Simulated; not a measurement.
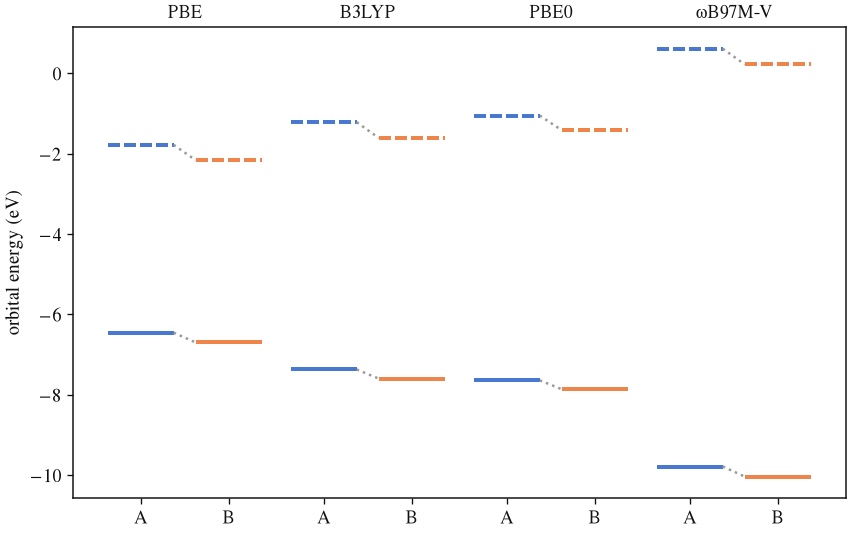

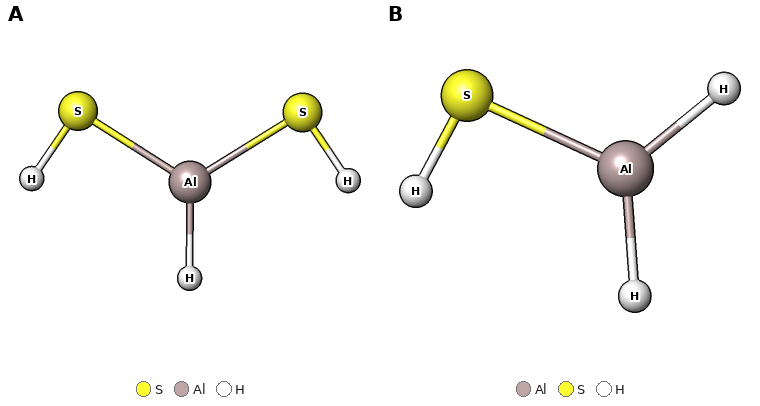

One change: A, AlH₃S₂ (SMILES [SH][AlH][SH]), becomes B, AlH₃S (SMILES [AlH2][SH]). SH on Al is replaced by H. HOMO (solid) and LUMO (dashed) computed in def2-TZVPP at PBE0-D4/def2-TZVP geometries, both minima by their frequencies, gas phase. Empty levels above zero depend strongly on the basis.

**What does the change do to HOMO and LUMO?**

PBE: the HOMO falls by 0.24 eV, the LUMO falls by 0.38 eV, and the separation goes from 4.67 to 4.54 eV. B3LYP: the HOMO falls by 0.23 eV, the LUMO falls by 0.39 eV, and the separation goes from 6.15 to 5.99 eV. PBE0: the HOMO falls by 0.22 eV, the LUMO falls by 0.36 eV, and the separation goes from 6.59 to 6.45 eV. ωB97M-V: the HOMO falls by 0.25 eV, the LUMO falls by 0.39 eV, and the separation goes from 10.40 to 10.26 eV.

**Do the functionals agree on the effect?**

They agree on the direction for both levels; the HOMO shift lies between −0.25 and −0.22 eV and the LUMO shift between −0.39 and −0.36 eV, while the separations themselves differ by up to 5.7 eV between functionals.
